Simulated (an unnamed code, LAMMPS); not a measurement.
## A ladder of settings on liquid Cu54Zr46 (at. %) at 2000 K (147 atoms)

One fixed geometry of liquid Cu54Zr46 (at. %) at 2000 K (147 atoms) is solved on a ladder of settings. A setting counts as converged where the r.m.s. difference of forces stays under 1 % of the r.m.s. force.

Calculated with the unnamed code; Kohn-Sham DFT, PBE, PAW (set soft_2), plane waves.

### Step 1. The structure

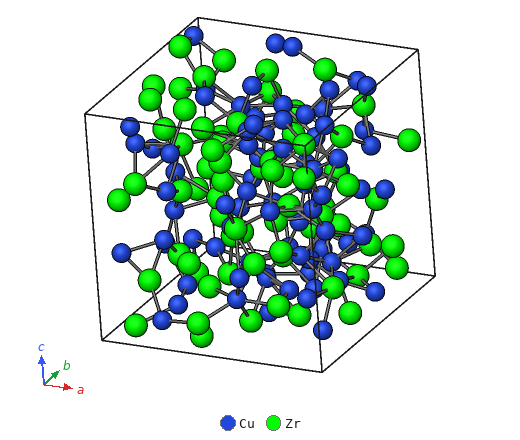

The cell as given, slightly off an axis (copper blue, zirconium green). Bonds to atoms that aren't drawn are left out. Some periodic images of atoms are drawn too.

The cell holds 147 atoms: 80 Cu and 67 Zr. Cell: a = 14.065 Å, b = 14.065 Å, c = 14.065 Å, α = 90.0°, β = 90.0°, γ = 90.0°. 147 atoms (80 Cu, 67 Zr) placed at random at 6.7 g/cm³, melted at 2200 K for 10 ps at fixed volume with the Finnis-Sinclair Cu-Zr potential (Mendelev, file CuZr_mm.eam.fs of the LAMMPS distribution). Snapshot at the end of a hold of 10 ps at 2000 K and zero pressure.

Before any run, some limits are plain. The starting topology of bonds comes from the classical model, and needn't be the one that DFT or experiment would give. Only the Γ point is sampled, in a cell whose shortest periodic width is 14 Å.

### Step 2. Making the structure

A classical potential makes the cell.

This step: classical MD, Finnis-Sinclair Cu-Zr potential (Mendelev, file CuZr_mm.eam.fs of the LAMMPS distribution) (LAMMPS 22 Jul 2025 - Update 4).

Contents of in.lmp:

```
# melt-quench of Cu80Zr67
units metal
atom_style atomic
boundary p p p
region box block 0 14.0507 0 14.0507 0 14.0507
create_box 2 box
mass 1 63.5460   # Cu
mass 2 91.2240   # Zr
create_atoms 1 random 80 606883 NULL overlap 1.92 maxtry 2000
create_atoms 2 random 67 606890 NULL overlap 1.92 maxtry 2000
pair_style eam/fs
pair_coeff * * CuZr_mm.eam.fs Cu Zr
neigh_modify delay 0 every 1 check yes
thermo_style custom step time temp pe press density
thermo_modify norm yes
timestep 0.002
thermo 100
min_style cg
minimize 1e-4 1e-4 200 2000
reset_timestep 0
velocity all create 2200 606884 mom yes dist gaussian
fix lim all nve/limit 0.05
fix lan all langevin 2200 2200 0.2 606885 zero yes
thermo 500
run 1000 post no
unfix lim
unfix lan
thermo 833
fix md all nvt temp 2200 2200 0.2
run 5000 post no
unfix md
thermo 833
fix md all npt temp 2200 2000 0.2 iso 0 0 2
run 2500 post no
unfix md
compute msd all msd com yes
thermo 1250
fix md all npt temp 2000 2000 0.2 iso 0 0 2
run 5000 post no
print "== T2000: mean square displacement over the hold $(c_msd[4]:%.2f) A^2"
unfix md
uncompute msd
write_dump all custom T2000.dump id type xs ys zs modify sort id
```

On the command line:

```bash
$ lmp -in in.lmp -log none -nocite
```

Numbers of over 12 decimals in the logs are rounded to 6 here.

Output:

```text
LAMMPS (22 Jul 2025 - Update 4)
Created orthogonal box = (0 0 0) to (14.0507 14.0507 14.0507)
Created 80 atoms
Created 67 atoms
   Step          Time           Temp          PotEng         Press         Density
         0   0              0             -2.459077       392094.23      6.7020238
        75   0.15           0             -4.6072757     -66686.065      6.7020238
Minimization stats:
  Stopping criterion = energy tolerance
  Energy initial, next-to-last, final =
     -2.45907703557169  -4.60692987221289  -4.60727570266093
  Force two-norm initial, final = 131.41331 0.66746103
  Iterations, force evaluations = 75 82
   Step          Time           Temp          PotEng         Press         Density
         0   0              2200          -4.6072757     -50699.124      6.7020238
       500   1              2177.804      -4.3097343     -4101.5163      6.7020238
      1000   2              2379.7675     -4.2691495      6705.0219      6.7020238
   Step          Time           Temp          PotEng         Press         Density
      1000   2              2379.7675     -4.2691495      6705.0219      6.7020238
      1666   3.332          2348.2208     -4.3109854     -7878.6107      6.7020238
      2499   4.998          2084.8619     -4.2796886      7699.8581      6.7020238
      3332   6.664          2383.483      -4.3036812     -6364.6944      6.7020238
      4165   8.33           2209.7562     -4.2554766      5137.8217      6.7020238
      4998   9.996          2076.2422     -4.2857019     -368.48149      6.7020238
      5831   11.662         2205.5656     -4.2521373      18663.665      6.7020238
[... 1 line left out ...]
   Step          Time           Temp          PotEng         Press         Density
[... 5 lines left out ...]
   Step          Time           Temp          PotEng         Press         Density
[... 2 lines left out ...]
     10000   20             1875.7467     -4.3359775     -1134.6851      6.7626632
     11250   22.5           1819.5619     -4.3620162     -4030.6666      6.778626
     12500   25             2109.9384     -4.3297556     -11021.375      6.6520053
     13500   27             1937.9173     -4.2754889     -201.86297      6.6810294
== T2000: mean square displacement over the hold 24.24 A^2
```

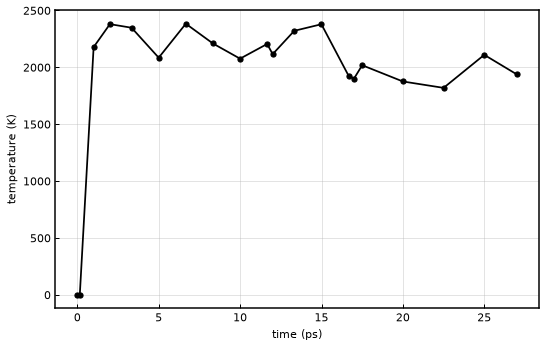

Temperature, plotted against time.

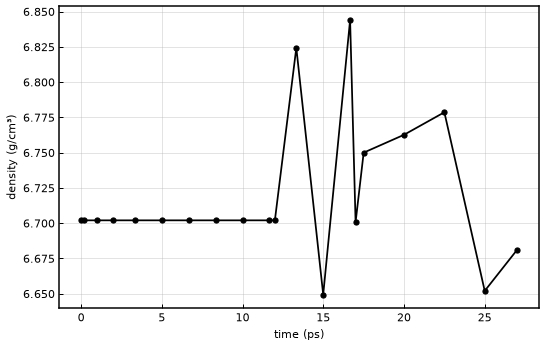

Density, plotted against time.

### Step 3. Plane-wave single point

The first run fixes the reference, at a cutoff of 420 eV.

Contents of input.yaml:

```yaml
crystal:
  lattice:
    - [14.0654, 0.0, 0.0]
    - [0.0, 14.0654, 0.0]
    - [0.0, 0.0, 14.0654]
  atoms:
    - { symbol: Cu, position: [0.71535, 0.48375, 0.25377] }
    - { symbol: Cu, position: [0.71373, 0.29688, 0.19717] }
    - { symbol: Cu, position: [0.24062, 0.56781, 0.20439] }
    - { symbol: Cu, position: [0.75848, 0.26872, 0.96671] }
    - { symbol: Cu, position: [0.33013, 0.08555, 0.83502] }
    - { symbol: Cu, position: [0.85765, 0.31256, 0.74208] }
    - { symbol: Cu, position: [0.12273, 0.46341, 0.39521] }
    - { symbol: Cu, position: [0.60555, 0.61852, 0.34781] }
    - { symbol: Cu, position: [0.81513, 0.53278, 0.15173] }
    - { symbol: Cu, position: [0.56264, 0.39045, 0.18858] }
    - { symbol: Cu, position: [0.04556, 0.67493, 0.58013] }
    - { symbol: Cu, position: [0.45214, 0.7941, 0.13824] }
    - { symbol: Cu, position: [0.39027, 0.89166, 0.26984] }
    - { symbol: Cu, position: [0.06899, 0.09329, 0.35575] }
    - { symbol: Cu, position: [0.31101, 0.85114, 0.66641] }
    - { symbol: Cu, position: [0.63654, 0.02973, 0.35258] }
    - { symbol: Cu, position: [0.9002, 0.29672, 0.48479] }
    - { symbol: Cu, position: [0.28354, 0.71801, 0.32268] }
    - { symbol: Cu, position: [0.90406, 0.72253, 0.68029] }
    - { symbol: Cu, position: [0.98894, 0.12886, 0.72579] }
    - { symbol: Cu, position: [0.61216, 0.00359, 0.68366] }
    - { symbol: Cu, position: [0.0852, 0.66533, 0.17727] }
    - { symbol: Cu, position: [0.56937, 0.11708, 0.21269] }
    - { symbol: Cu, position: [0.92306, 0.77575, 0.46695] }
    - { symbol: Cu, position: [0.15976, 0.45713, 0.07363] }
    - { symbol: Cu, position: [0.79466, 0.2669, 0.37292] }
    - { symbol: Cu, position: [0.89095, 0.22018, 0.61224] }
    - { symbol: Cu, position: [0.93748, 0.03424, 0.30271] }
    - { symbol: Cu, position: [0.24794, 0.18142, 0.61594] }
    - { symbol: Cu, position: [0.36005, 0.65061, 0.80951] }
    - { symbol: Cu, position: [0.59364, 0.22328, 0.64615] }
    - { symbol: Cu, position: [0.7354, 0.50943, 0.63951] }
    [... 109 atom lines left out ...]
    - { symbol: Zr, position: [0.28538, 0.26838, 0.79144] }
    - { symbol: Zr, position: [0.36722, 0.16869, 0.99967] }
    - { symbol: Zr, position: [0.23376, 0.81129, 0.16681] }
    - { symbol: Zr, position: [0.58152, 0.87497, 0.29655] }
    - { symbol: Zr, position: [0.59812, 0.23087, 0.32366] }
    - { symbol: Zr, position: [0.93525, 0.38856, 0.0877] }
kpoints:
  mp_grid: { grid: [1, 1, 1] }
hamiltonian:
  xc: pbe
scf:
  occupations: { method: cold, width: 0.15 }
output:
  forces: true
  stress: true
  populations: intrinsic
  dos:
    method: { smearing: { sigma: 0.1 } }
    de: 0.1
    projected: { site_lists: { Cu: [Cu], Zr: [Zr] } }
  eigenvalues: true
  write_density: true
  write_potential: true
  volumetric_format: npy
  elf: true
```

On the command line:

```bash
$ dft run input.yaml --threads 8 --pin off --max-ram 15872MiB --backend cpu --events-out ev --progress --plain --runs-dir out
```

Output:

```text
Engine: dft, x86_64-unknown-linux-gnu
Pseudopotentials: kind: paw
Pseudopotential: Cu, paw, valence charge 19, recommended cutoff 420 eV (normal), Cu.paw
Pseudopotential: Zr, paw, valence charge 12, recommended cutoff 420 eV (normal), Zr.paw
[... 5 lines on functional and potentials left out ...]
Crystal: 147 atoms, lattice volume = 2782.635 Å³
Basis set: ecut = 420 eV, 54435 PW (Γ), exchange–correlation on 192×192×192 points (8 copies of the dense FFT grid, shifted against one another)
Bands: 1395, of which v1, the nominal top of the filled ones, is band 1162 counted from 1 (1161 counted from 0)
Symmetry: 1 space group operations
Space group: P1 (ITA 1), of the structure as read, at distance tolerance 1.4e-4 Å
k-points: 1
[... 5 lines on functional and potentials left out ...]
Initial density: superposition of atomic densities (neutral atoms: chi_scale 0, normalization atom), corrected by the library's trained network
Initial wavefunctions: pseudopotential atomic-orbital guess
Functional: x = pbe(κ = 0.804, μ = 0.219515), c = pbe(β = 0.066725)
SCF iter   1: F=—  HF=-810275.582077 eV  |F-HF|=—  |Δ(HF+E_count)|=         —  Δρ=6.72e-3  dr2=6.85e0  ethr=1.77e-3  ⟨swp⟩=5.0  Hψ=4330  notcnv=0
preconditioner: auto → Kerker (q_TF=auto, 2.648 Å⁻¹)  [metal: Δε(μ)=0.035 eV  Ē_g=11.035 eV  σ=0.150 eV  W_gap=0.16  n_scr=894 (ndim 8)  ℏωp=27.7 eV  f_vac=0.001  D(μ)=149.78/eV (n_scr^D=1364)]
SCF iter   2: F=—  HF=-810275.368389 eV  |F-HF|=—  |Δ(HF+E_count)|=   2.14e-1  S|Δr|=    0.00e0  Δρ=3.41e-3  dr2=2.01e0  ethr=2.95e-4  ⟨swp⟩=1.0  Hψ=1605  notcnv=0
SCF iter   3: F=—  HF=-810275.284161 eV  |F-HF|=—  |Δ(HF+E_count)|=   8.42e-2  S|Δr|=    0.00e0  Δρ=2.38e-3  dr2=1.97e-1  ethr=8.64e-5  ⟨swp⟩=2.0  Hψ=1283  notcnv=0
SCF iter   4: F=—  HF=-810275.261241 eV  |F-HF|=—  |Δ(HF+E_count)|=   2.29e-2  S|Δr|=    0.00e0  Δρ=6.40e-4  dr2=2.22e-2  ethr=8.48e-6  ⟨swp⟩=2.0  Hψ=2210  notcnv=0
SCF iter   5: F=—  HF=-810275.258736 eV  |F-HF|=—  |Δ(HF+E_count)|=   2.50e-3  S|Δr|=    0.00e0  Δρ=1.63e-4  dr2=1.60e-3  ethr=9.54e-7  ⟨swp⟩=2.0  Hψ=1794  notcnv=0
SCF iter   6: F=—  HF=-810275.258669 eV  |F-HF|=—  |Δ(HF+E_count)|=   6.66e-5  S|Δr|=    0.00e0  Δρ=1.56e-4  dr2=5.56e-4  ethr=6.87e-8  ⟨swp⟩=2.0  Hψ=2379  notcnv=0
SCF iter   7: F=—  HF=-810275.258622 eV  |F-HF|=—  |Δ(HF+E_count)|=   4.79e-5  S|Δr|=    0.00e0  Δρ=6.16e-5  dr2=1.15e-4  ethr=2.39e-8  ⟨swp⟩=2.0  Hψ=2379  notcnv=0
SCF iter   8: F=—  HF=-810275.266718 eV  |F-HF|=—  |Δ(HF+E_count)|=   8.10e-3  S|Δr|=    0.00e0  Δρ=1.67e-5  dr2=1.98e-5  ethr=4.96e-9  ⟨swp⟩=2.0  Hψ=2445  notcnv=0
SCF iter   9: F=—  HF=-810275.266626 eV  |F-HF|=—  |Δ(HF+E_count)|=   9.19e-5  S|Δr|=    0.00e0  Δρ=1.26e-5  dr2=4.65e-6  ethr=8.53e-10  ⟨swp⟩=2.0  Hψ=2380  notcnv=0
SCF iter  10: F=—  HF=-810275.266626 eV  |F-HF|=—  |Δ(HF+E_count)|=   5.80e-7  S|Δr|=    0.00e0  Δρ=6.22e-6  dr2=1.31e-6  ethr=2.00e-10  ⟨swp⟩=2.0  Hψ=2380  notcnv=0
SCF iter  11: F=—  HF=-810275.266626 eV  |F-HF|=—  |Δ(HF+E_count)|=   1.35e-7  S|Δr|=    0.00e0  Δρ=2.28e-6  dr2=2.53e-7  ethr=5.64e-11  ⟨swp⟩=2.0  Hψ=2377  notcnv=0
SCF iter  12: F=—  HF=-810275.266626 eV  |F-HF|=—  |Δ(HF+E_count)|=   2.31e-8  S|Δr|=    0.00e0  Δρ=2.25e-6  dr2=1.29e-7  ethr=4.30e-12  ⟨swp⟩=12.0  Hψ=8813  notcnv=0
SCF iter  13: F=-810275.266626 eV  HF=-810275.266626 eV  |F-HF|=1.01e-8  |Δ(HF+E_count)|=   1.55e-8  S|Δr|=    0.00e0  Δρ=4.83e-7  dr2=1.73e-8  ethr=4.30e-12  ⟨swp⟩=6.0  Hψ=6979  notcnv=0
SCF 1 converged in 13 iterations: F = -810275.266626 eV  dr2 = 1.73e-8
  greatest PAW one-centre occupation: 1.000 electrons in one spin orbital (limit 2), on the Cu atom at site 51 (counted from 0), in its partial waves of l = 0
SCF converged after 13 iterations
Stability not checked: this state was not tested for a lower state beside it, because cold or Methfessel-Paxton smearing, or corrected tetrahedra, fill the levels in a way that the test cannot read (fill_not_monotonic; see scf.lower_state_search)
Free energy (F): -810275.266626 eV
Harris-Foulkes:  -810275.266626 eV  (|F-HF|=1.01e-8)
Internal energy: -810275.224518 eV  (E = F + TS)
E sigma→0 (E₀):  -810275.252590 eV
Entropy (-TS):   -0.042107 eV (-0.286 meV/atom)
Fermi energy:    13.207394 eV
Step filling:    the computed levels leave a gap of 0.0276 eV = 0.2 smearing widths at the electron count; against every level under it full and every level over it empty, smearing changes F+E_penalty+E_count by +35.107 meV and its σ→0 estimate by +49.143 meV
--- Per-component energies (eV) ---
  E_band       = -41959.949420
  E_kinetic    = 46237.319477
  E_local      = -500637.216633  (includes V_loc(G=0)·N_el)
  E_nonlocal   = 36327.791134
  E_hartree    = 219630.137437
  E_xc         = -17957.274328
  E_vxc        = -21984.651890  (∫ρ·V_xc dr)
  E_paw        = -330747.592511  (= ΣΔE_a)
  E_vpaw       = -41163.516521  (= ΣTr[D̂ρ^β])
  E_aug_tail   = 0.024341  (compensation charges beyond the density's cutoff)
  E_ewald      = -263128.413435
  E_smearing   = -0.042107  (= −TS)
  E_closure    = 0.000000  (closes the sum)
  Σ components = -810275.266626   (vs F -810275.266626, Δ=0.00e0)
--- Forces (eV/Å), atoms counted from 1 ---
  atom   1  Cu    -2.48353583    -0.37703277     1.52010778
  atom   2  Cu     0.91214922     1.08482412    -0.46421810
  atom   3  Cu    -2.10132018    -0.02223500     1.49470783
  atom   4  Cu     1.08680040     2.36457323    -0.10534381
  atom   5  Cu    -0.14049863     0.92062522    -2.36797354
  atom   6  Cu    -3.13995004    -0.10844875     0.83103330
  atom   7  Cu     6.34645764     0.42616587    -3.00816533
  atom   8  Cu    -0.93447317    -2.00562974     2.20475615
  atom   9  Cu    -0.41379023    -0.30923455    -0.06301365
  atom  10  Cu    -0.62514118     0.31963263     0.58125069
  atom  11  Cu     0.51378727     2.44156412    -0.19254627
  atom  12  Cu     0.14930807    -0.49255750     1.06635113
  atom  13  Cu    -0.86767362    -0.55396005     1.22042032
  atom  14  Cu     0.24868109    -0.31011441     2.89703960
[...]
atom 146  Zr     0.54596829     1.78505207     1.57572070
  atom 147  Zr     0.17575690    -0.25634705    -0.59842639
  max |Σ_I F_I| component: 1.80e-5 eV/Å
--- Stress (GPa, compression-positive) ---
        2.847834       0.962347      -0.682999
        0.962347      -0.679134      -0.664357
       -0.682999      -0.664357       0.764030
  P = ⅓ Tr σ = 0.9776 GPa (9.776 kbar)
--- Band table (eV) ---
  k-point 0: bands = ["-100.6939", "-100.5406", "-100.4352", "-100.3795", [... 1379 levels ...], "16.8372", "16.8518", "16.8697", "16.9036", "16.9101", "16.9353", "16.9654", "16.9807", "16.9896", "17.0070", "17.0448", "17.0645"]
--- intrinsic populations: 147 sites ---
  site symbol       q [e]
     0     Cu     18.8110
     1     Cu     18.7641
     2     Cu     18.8183
[...]
146     Zr     12.0772
  spilling = -0.000000 (of n_electrons = 2324.000000)
```

It took 1.8 min on 8 threads of Intel Xeon at 2.60GHz (Ice Lake), shared host; peak memory 8 GiB; 13 min of CPU time.

The column dr2 measures how far the density is from self-consistency, as an energy; F and HF (Harris–Foulkes) agree once it is small.

The run gave:

```yaml
free_energy: -810275.2666 eV
free_energy_per_atom: -5512.0766 eV/atom
scf_cycles: 13
pressure: 0.9776 GPa
r_m_s_force_component: 1.257 eV/Å
longest_force: 7.104 eV/Å
fermi_energy: 13.21 eV
levels_partly_filled_by_over_2_per_cent: 24
```

The r.m.s. force component of 1.3 eV/Å and the pressure of 0.98 GPa set the scale for the differences below.

### Step 4. RPW86 exchange with PBE correlation+rVV10

The model changes to rPW86 exchange with PBE correlation+rVV10: the semilocal functional is swapped along with the treatment of dispersion, so the differences belong to both.

This step: Kohn-Sham DFT, rPW86 exchange with PBE correlation+rVV10, PAW (set soft_2), plane waves (unnamed code).

input.yaml, the sections that differ from step 3:

```yaml
hamiltonian:
  xc: { exchange: rpw86, correlation: pbe }
  dispersion: rvv10
output:
  forces: true
  stress: true
  populations: true
  dos:
    method: { smearing: { sigma: 0.1 } }
    de: 0.1
    projected: { site_lists: { Cu: [Cu], Zr: [Zr] } }
  eigenvalues: true
# crystal, kpoints, scf: as in step 3
```

Output:

```text
[...]
Crystal: 147 atoms, lattice volume = 2782.635 Å³
Basis set: ecut = 420 eV, 54435 PW (Γ), exchange–correlation on 216×216×216 points (8 copies of the dense FFT grid, shifted against one another)
Bands: 1395, of which v1, the nominal top of the filled ones, is band 1162 counted from 1 (1161 counted from 0)
Symmetry: 1 space group operations
[...]
k-points: 1
[...]
rVV10 density: all electrons in the spheres
[...]
SCF iter   1: F=—  HF=-814718.347035 eV  |F-HF|=—  |Δ(HF+E_count)|=         —  Δρ=1.24e-2  dr2=1.08e1  ethr=1.77e-3  ⟨swp⟩=5.0  Hψ=4348  notcnv=0
[...]
SCF iter  12: F=—  HF=-814717.589221 eV  |F-HF|=—  |Δ(HF+E_count)|=   6.64e-9  S|Δr|=    0.00e0  Δρ=3.17e-6  dr2=2.71e-7  ethr=3.58e-11  ⟨swp⟩=2.0  Hψ=2395  notcnv=0
SCF iter  13: F=-814717.589221 eV  HF=-814717.589221 eV  |F-HF|=6.12e-8  |Δ(HF+E_count)|=   1.49e-8  S|Δr|=    0.00e0  Δρ=1.59e-6  dr2=7.28e-8  ethr=4.30e-12  ⟨swp⟩=9.0  Hψ=4961  notcnv=0
SCF 1 converged in 13 iterations: F = -814717.589221 eV  dr2 = 7.28e-8
[...]
SCF converged after 13 iterations
[...]
Free energy (F): -814717.589221 eV
[...]
Internal energy: -814717.543769 eV  (E = F + TS)
E sigma→0 (E₀):  -814717.574070 eV
Entropy (-TS):   -0.045452 eV (-0.309 meV/atom)
Fermi energy:    13.289075 eV
[...]
Σ components = -814717.589221   (vs F -814717.589221, Δ=0.00e0)
--- Forces (eV/Å), atoms counted from 1 ---
  atom   1  Cu    -2.55233648    -0.37808634     1.52338237
  atom   2  Cu     0.99677718     1.11021252    -0.54886614
  atom   3  Cu    -2.17150124     0.01961631     1.55296873
  atom   4  Cu     1.18779612     2.44748869    -0.05191745
[...]
atom 147  Zr     0.19678653    -0.32809049    -0.58682448
  max |Σ_I F_I| component: 6.32e-5 eV/Å
--- Stress (GPa, compression-positive) ---
        4.364001       0.989379      -0.683185
        0.989379       0.697955      -0.711057
       -0.683185      -0.711057       2.164003
  P = ⅓ Tr σ = 2.4087 GPa (24.087 kbar)
--- Band table (eV) ---
[...]
--- Löwdin populations: 147 sites ---
  site symbol       q [e]
     0     Cu     18.7376
     1     Cu     18.7027
     2     Cu     18.7519
[...]
146     Zr     11.8648
  spilling = 0.007670 (of n_electrons = 2324.000000)
```

Elapsed: 1.9 min, on 8 threads; peak memory 8.8 GiB.

Keys that differ from the reference: hamiltonian.dispersion = "rvv10", hamiltonian.xc removed, hamiltonian.xc.correlation = "pbe" and hamiltonian.xc.exchange = "rpw86".

Forces differ from the reference by 76 meV/Å r.m.s., 6.1 % of their size; the pressure by +1.4 GPa.

(Continued in part 2 of 2.)

[Logs are printed without paths, hosts, clocks, repeated set-up lines and the standing remarks that a program may print on its own settings, such as how far it seeks lower states.]

[Hosts, paths, dates, database ids (printed as entryN), source tags and the programs' standing remarks are cut or masked in the printed files.]
